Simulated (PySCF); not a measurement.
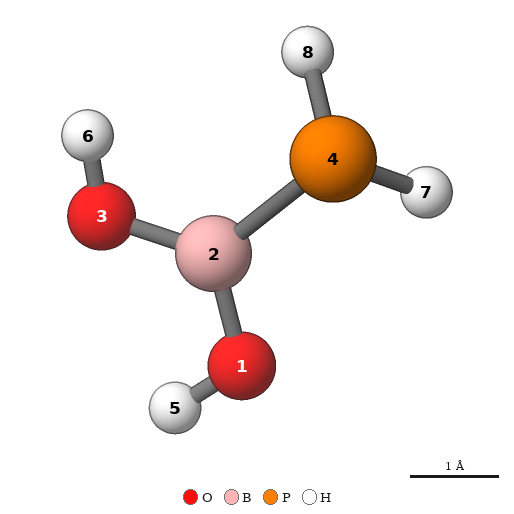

The atoms are numbered. The computed structure is the end point of a PBE0-D3(BJ)/def2-SVP optimisation. No frequency run is at hand to confirm it as a minimum.

Which atoms are bonded, and how long are the bonds?

| bond | length (Å) | order |
| --- | --- | --- |
| O1–B2 | 1.355 | single |
| O1–H5 | 0.965 | single |
| B2–O3 | 1.363 | single |
| B2–P4 | 1.945 | single |
| O3–H6 | 0.961 | single |
| P4–H7 | 1.424 | single |
| P4–H8 | 1.429 | single |

Time and hardware: the PBE0-D3(BJ)/def2-SVP geometry optimisation behind this (8 atoms in its input) took 47 s of wall time on one thread (processor not recorded).
